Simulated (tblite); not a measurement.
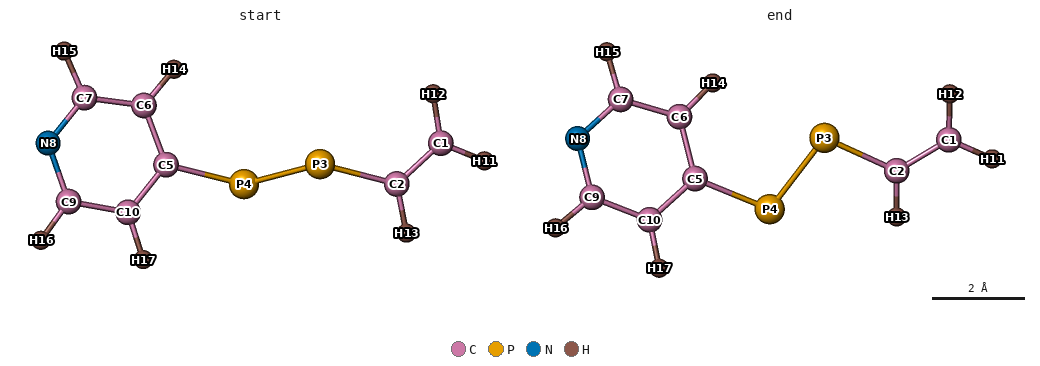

The structure of C₇H₇NP₂ before (left) and after (right) a relaxation, at one scale.

The picture is a ball-and-stick view, seen face on.

Level of theory: tblite 0.8.0, GFN2-xTB geometry optimisation, gas phase. 

> Describe what moved and what it gained.

The largest move after the best rigid fit is that of H13, 0.91 Å. By element the largest moves are H 0.91 Å, P 0.72 Å, C 0.57 Å, N 0.24 Å. Among the contacts that change: P3–P4 1.989 → 2.040 Å, N8–C9 1.351 → 1.322 Å, C7–H15 1.109 → 1.083 Å, P4–C5 1.837 → 1.819 Å. Bond angles that change, for instance: C2–P3–P4 124.2° → 97.6°, P3–P4–C5 124.9° → 100.1°, N8–C9–H16 123.3° → 115.6°. Groups turn about C2–P3 by about 60°, P4–C5 by about 40°. After 84 geometry steps the energy has fallen by 130.8 kJ/mol.

Timing: the GFN2-xTB geometry optimisation behind this (17 atoms in its input) took 0.83 s of wall time on one thread of Arm Neoverse V1, with a peak memory of 0.18 GiB. The host was shared, so the time is rough.
